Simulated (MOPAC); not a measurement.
**Geometry relaxation of CH8OSn2 (part 1 of 2)**

The run: geometry relaxation of CH8OSn2, SMILES O[CH]([SnH3])[SnH3]. Method and program: PM6-D3H4X, closed shell, dispersion D3H4X, COSMO solvent benzene (MOPAC 23.2.5).

The geometry: force field.

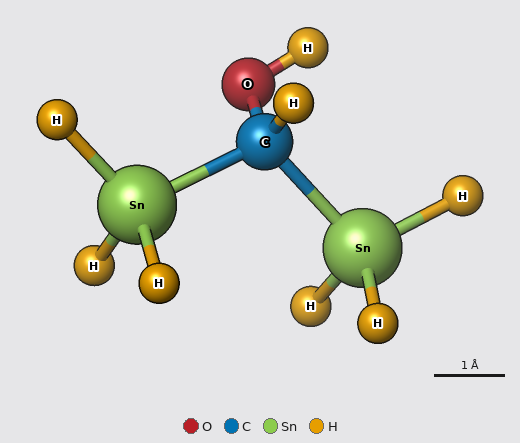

*The starting structure (ball-and-stick view, seen at a tilt). Sticks mark near contacts.*

Results in brief:

- outcome: converged
- heat of formation: 45.25 kcal/mol
- basis functions: 24
- largest force: 0.016 eV/Å
- HOMO: −8.77 eV
- LUMO: 1.49 eV
- dipole moment: 1.97 D
- hardware: 1 thread of Arm Neoverse N1, 98 GiB of memory available, shared host
- peak memory: 0.12 GiB

Remarks:

MOPAC's energies along a path are heats of formation.

Input (input.mop):
```
PM6-D3H4X EPS=2.27 GEO-OK CYCLES=200 AUX(PRECISION=9) THREADS=1


O  -1.31180 1  1.20510 1 -0.35580 1
C  -0.10240 1  0.75790 1 -0.01540 1
Sn -0.29060 1 -0.33050 1  1.80700 1
Sn  0.70840 1 -0.54640 1 -1.54660 1
H  -1.21490 1  1.82790 1 -1.17340 1
H   0.61580 1  1.61590 1  0.13090 1
H   1.34640 1 -0.95030 1  2.26150 1
H  -1.33000 1 -1.64940 1  1.59160 1
H  -0.84550 1  0.74600 1  3.12320 1
H   0.77390 1  0.32320 1 -3.02690 1
H  -0.49390 1 -1.89010 1 -1.71230 1
H   2.22150 1 -1.16450 1 -1.05000 1
```

File mol.sdf:
```

     RDKit          3D

 12 11  0  0  0  0  0  0  0  0999 V2000
   -1.3118    1.2051   -0.3558 O   0  0  0  0  0  0  0  0  0  0  0  0
   -0.1024    0.7579   -0.0154 C   0  0  0  0  0  0  0  0  0  0  0  0
   -0.2906   -0.3305    1.8070 Sn  0  0  0  0  0  4  0  0  0  0  0  0
    0.7084   -0.5464   -1.5466 Sn  0  0  0  0  0  4  0  0  0  0  0  0
   -1.2149    1.8279   -1.1734 H   0  0  0  0  0  0  0  0  0  0  0  0
    0.6158    1.6159    0.1309 H   0  0  0  0  0  0  0  0  0  0  0  0
    1.3464   -0.9503    2.2615 H   0  0  0  0  0  0  0  0  0  0  0  0
   -1.3300   -1.6494    1.5916 H   0  0  0  0  0  0  0  0  0  0  0  0
   -0.8455    0.7460    3.1232 H   0  0  0  0  0  0  0  0  0  0  0  0
    0.7739    0.3232   -3.0269 H   0  0  0  0  0  0  0  0  0  0  0  0
   -0.4939   -1.8901   -1.7123 H   0  0  0  0  0  0  0  0  0  0  0  0
    2.2215   -1.1645   -1.0500 H   0  0  0  0  0  0  0  0  0  0  0  0
  2  1  1  0
  3  2  1  0
  4  2  1  0
  5  1  1  0
  6  2  1  0
  7  3  1  0
  8  3  1  0
  9  3  1  0
 10  4  1  0
 11  4  1  0
 12  4  1  0
M  END
$$$$
```

Launch command:
```bash
obabel mol.sdf -omop -xk "PM6-D3H4X EPS=2.27 GEO-OK CYCLES=200 AUX(PRECISION=9) THREADS=1" -O input.mop
mopac input.mop
```

Log:
```
MOPAC v23.2.5
PM6-D3H4X CALCULATION RESULTS

 *  GEO-OK     - OVERRIDE INTERATOMIC DISTANCE AND OTHER SAFETY CHECKS
 *  PM6-D3H4   - CORRECT DISPERSION AND HYDROGEN BOND TERMS USING THE D3H4 METHOD
 *  EPS=2.27   - USE COSMO IMPLICIT SOLVATION MODEL
 *  THREADS=1  - MULTI-THREADING NOT USED
 *  CYCLES=    - DO A MAXIMUM OF 200 STEPS
 *  AUX        - OUTPUT AUXILIARY INFORMATION
PM6-D3H4X EPS=2.27 GEO-OK CYCLES=200 AUX(PRECISION=9) THREADS=1

   ATOM   CHEMICAL          X               Y               Z
  NUMBER   SYMBOL      (ANGSTROMS)     (ANGSTROMS)     (ANGSTROMS)

     1       O         -1.31180000  *   1.20510000  *  -0.35580000  *
     2       C         -0.10240000  *   0.75790000  *  -0.01540000  *
     3      Sn         -0.29060000  *  -0.33050000  *   1.80700000  *
     4      Sn          0.70840000  *  -0.54640000  *  -1.54660000  *
     5       H         -1.21490000  *   1.82790000  *  -1.17340000  *
     6       H          0.61580000  *   1.61590000  *   0.13090000  *
     7       H          1.34640000  *  -0.95030000  *   2.26150000  *
     8       H         -1.33000000  *  -1.64940000  *   1.59160000  *
     9       H         -0.84550000  *   0.74600000  *   3.12320000  *
    10       H          0.77390000  *   0.32320000  *  -3.02690000  *
    11       H         -0.49390000  *  -1.89010000  *  -1.71230000  *
    12       H          2.22150000  *  -1.16450000  *  -1.05000000  *

          CARTESIAN COORDINATES

    NO.       ATOM           X           Y           Z

     1         O         -1.3118      1.2051     -0.3558
     2         C         -0.1024      0.7579     -0.0154
     3        Sn         -0.2906     -0.3305      1.8070
     4        Sn          0.7084     -0.5464     -1.5466
     5         H         -1.2149      1.8279     -1.1734
     6         H          0.6158      1.6159      0.1309
     7         H          1.3464     -0.9503      2.2615
     8         H         -1.3300     -1.6494      1.5916
     9         H         -0.8455      0.7460      3.1232
    10         H          0.7739      0.3232     -3.0269
    11         H         -0.4939     -1.8901     -1.7123
    12         H          2.2215     -1.1645     -1.0500

           Empirical Formula: C H8 O Sn2  =    12 atoms

      MOLECULAR POINT GROUP   :   C1

      RHF CALCULATION, NO. OF DOUBLY OCCUPIED LEVELS = 13

          Geometry optimization using EF

          DIAGONAL MATRIX USED AS START HESSIAN
```

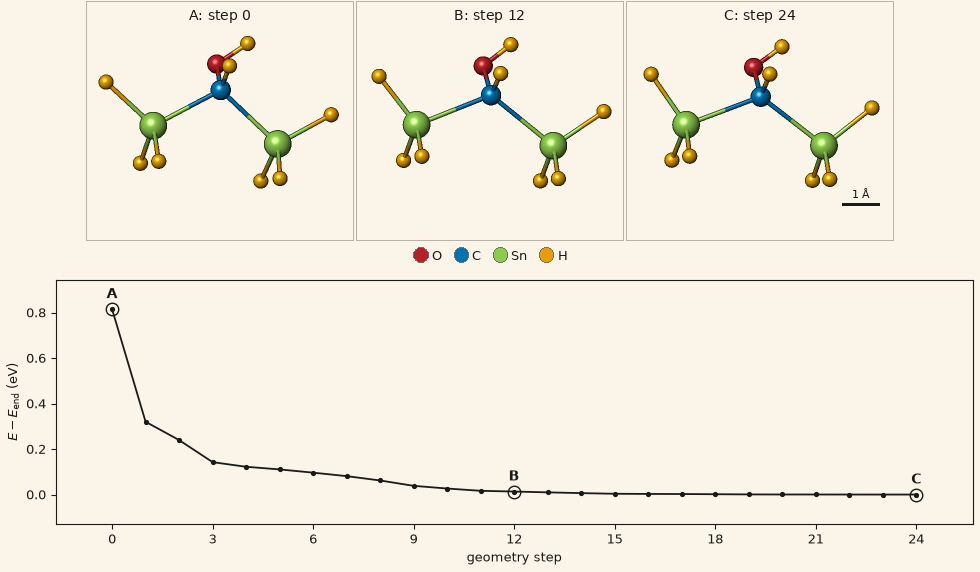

*Frames of the relaxation (ball-and-stick view, seen at a tilt) above the curves, on which the letters mark them (steps are counted from 0).*

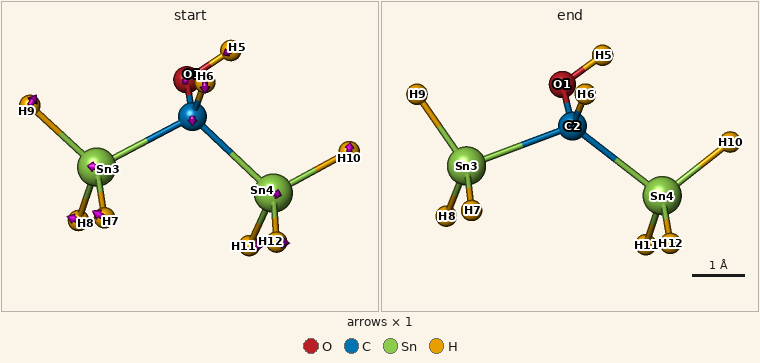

*Before (left) and after (right) the relaxation, at one scale (ball-and-stick view, seen at a tilt). The pink arrows give the displacements, at true length.*

The energy falls by 0.815 eV in 24 geometry steps. The largest force component goes from 3.9 to 0.013 eV/Å. The largest move after the best rigid fit is that of H11, 0.32 Å. By element the largest moves are H 0.32 Å, Sn 0.21 Å, C 0.19 Å, O 0.13 Å. Among the contacts that change: Sn3–H7 1.808 → 1.697 Å, C2–Sn3 2.131 → 2.226 Å, Sn3–H9 1.789 → 1.696 Å, O1–C2 1.334 → 1.423 Å. Among the angles that change: Sn3–C2–Sn4 109.2° → 122.4°, O1–C2–Sn3 108.0° → 101.4°, C2–Sn3–H9 110.4° → 104.5°. (Atoms are counted from 1 in the order of the input.)

```
 CYCLE:     1 TIME:   0.016 TIME LEFT:  2.00D  GRAD.:   181.505 HEAT:  64.04301
 CYCLE:     2 TIME:   0.008 TIME LEFT:  2.00D  GRAD.:    99.082 HEAT:  52.63203
 CYCLE:     3 TIME:   0.004 TIME LEFT:  2.00D  GRAD.:    73.171 HEAT:  50.77537
 CYCLE:     4 TIME:   0.008 TIME LEFT:  2.00D  GRAD.:    32.741 HEAT:  48.53761
 CYCLE:     5 TIME:   0.016 TIME LEFT:  2.00D  GRAD.:    19.436 HEAT:  48.06813
 CYCLE:     6 TIME:   0.004 TIME LEFT:  2.00D  GRAD.:    18.580 HEAT:  47.80080
 CYCLE:     7 TIME:   0.008 TIME LEFT:  2.00D  GRAD.:    15.907 HEAT:  47.47264
 CYCLE:     8 TIME:   0.008 TIME LEFT:  2.00D  GRAD.:    10.682 HEAT:  47.11998
 CYCLE:     9 TIME:   0.008 TIME LEFT:  2.00D  GRAD.:    14.352 HEAT:  46.67992
 CYCLE:    10 TIME:   0.004 TIME LEFT:  2.00D  GRAD.:    11.674 HEAT:  46.13605
 CYCLE:    11 TIME:   0.008 TIME LEFT:  2.00D  GRAD.:     8.852 HEAT:  45.86413
 CYCLE:    12 TIME:   0.008 TIME LEFT:  2.00D  GRAD.:     7.010 HEAT:  45.63160
 CYCLE:    13 TIME:   0.008 TIME LEFT:  2.00D  GRAD.:     6.152 HEAT:  45.55879
 CYCLE:    14 TIME:   0.008 TIME LEFT:  2.00D  GRAD.:     6.489 HEAT:  45.47465
 CYCLE:    15 TIME:   0.004 TIME LEFT:  2.00D  GRAD.:     5.786 HEAT:  45.39735
 CYCLE:    16 TIME:   0.008 TIME LEFT:  2.00D  GRAD.:     4.059 HEAT:  45.33276
 CYCLE:    17 TIME:   0.008 TIME LEFT:  2.00D  GRAD.:     2.575 HEAT:  45.31426
 CYCLE:    18 TIME:   0.008 TIME LEFT:  2.00D  GRAD.:     2.328 HEAT:  45.30563
 CYCLE:    19 TIME:   0.008 TIME LEFT:  2.00D  GRAD.:     2.645 HEAT:  45.28755
 CYCLE:    20 TIME:   0.004 TIME LEFT:  2.00D  GRAD.:     2.548 HEAT:  45.26697
 CYCLE:    21 TIME:   0.008 TIME LEFT:  2.00D  GRAD.:     1.460 HEAT:  45.25879
 CYCLE:    22 TIME:   0.008 TIME LEFT:  2.00D  GRAD.:     1.107 HEAT:  45.25848
 CYCLE:    23 TIME:   0.008 TIME LEFT:  2.00D  GRAD.:     1.097 HEAT:  45.25435
 CYCLE:    24 TIME:   0.008 TIME LEFT:  2.00D  GRAD.:     1.111 HEAT:  45.25222
 CYCLE:    25 TIME:   0.004 TIME LEFT:  2.00D  GRAD.:     0.709 HEAT:  45.25212

     GRADIENT =  0.70874 IS LESS THAN CUTOFF =  1.00000

 -------------------------------------------------------------------------------
 PM6-D3H4X EPS=2.27 GEO-OK CYCLES=200 AUX(PRECISION=9) THREADS=1

     GEOMETRY OPTIMISED USING EIGENVECTOR FOLLOWING (EF).
     SCF FIELD WAS ACHIEVED

                              PM6-D3H4X CALCULATION

          FINAL HEAT OF FORMATION =         45.25212 KCAL/MOL =     189.33487 KJ/MOL
          VAN DER WAALS AREA      =        157.31 SQUARE ANGSTROMS

          DIELECTRIC ENERGY       =         -0.09942 EV
          COSMO AREA              =        157.31 SQUARE ANGSTROMS
          COSMO VOLUME            =        159.55 CUBIC ANGSTROMS

          GRADIENT NORM           =          0.70874          =       0.20459 PER ATOM
          IONIZATION POTENTIAL    =          8.771213 EV
          HOMO LUMO ENERGIES (EV) =         -8.771  1.492
          NO. OF FILLED LEVELS    =         13
          MOLECULAR WEIGHT        =        273.4536         POINT GROUP:  C1

          MOLECULAR DIMENSIONS (Angstroms)

            Atom       Atom       Distance
            H    10    H     9     6.23931
            H    12    H     5     4.34999
            H     6    H    11     3.44824

          SCF CALCULATIONS        =         28

          WALL-CLOCK TIME         =      0.203 SECONDS
          COMPUTATION TIME        =      0.200 SECONDS

   ATOM   CHEMICAL          X               Y               Z
  NUMBER   SYMBOL      (ANGSTROMS)     (ANGSTROMS)     (ANGSTROMS)

     1       O         -1.30289461  *   1.13630625  *  -0.29550089  *
     2       C         -0.01040759  *   0.61770848  *  -0.00516739  *
     3      Sn         -0.34397294  *  -0.29601282  *   1.99698244  *
     4      Sn          0.74085782  *  -0.55759453  *  -1.74186462  *
     5       H         -1.27377063  *   1.74240618  *  -1.06528242  *
     6       H          0.70477395  *   1.43357916  *   0.13881870  *
     7       H          1.19019275  *  -0.81800510  *   2.49952316  *
     8       H         -1.44246104  *  -1.57021204  *   1.78187133  *
     9       H         -0.95774086  *   0.96932933  *   2.94582406  *
    10       H          0.81552599  *   0.55669521  *  -3.02194782  *
    11       H         -0.36681999  *  -1.80937485  *  -2.04091671  *
    12       H          2.27751848  *  -1.14044142  *  -1.31153826  *

                             CARTESIAN COORDINATES

   1    O       -1.302894609     1.136306250    -0.295500885
   2    C       -0.010407589     0.617708481    -0.005167386
   3   Sn       -0.343972936    -0.296012820     1.996982440
   4   Sn        0.740857822    -0.557594529    -1.741864617
   5    H       -1.273770629     1.742406180    -1.065282420
   6    H        0.704773951     1.433579161     0.138818698
   7    H        1.190192748    -0.818005102     2.499523164
   8    H       -1.442461043    -1.570212043     1.781871333
   9    H       -0.957740865     0.969329335     2.945824060
  10    H        0.815525994     0.556695214    -3.021947823
  11    H       -0.366819991    -1.809374848    -2.040916711
  12    H        2.277518475    -1.140441425    -1.311538263

           Empirical Formula: C H8 O Sn2  =    12 atoms

      MOLECULAR POINT GROUP   :   C1

                  EIGENVALUES
 -28.97043 -22.14766 -18.14865 -17.23850 -16.81367 -13.70353 -12.79427 -11.50015
 -11.35326 -11.31779 -11.17408  -9.83933  -8.77121   1.49225   1.91678   2.87172
   2.93537   3.23019   4.02484   4.08409   4.20786   4.32356   6.09952   6.32709

              NET ATOMIC CHARGES AND DIPOLE CONTRIBUTIONS
```
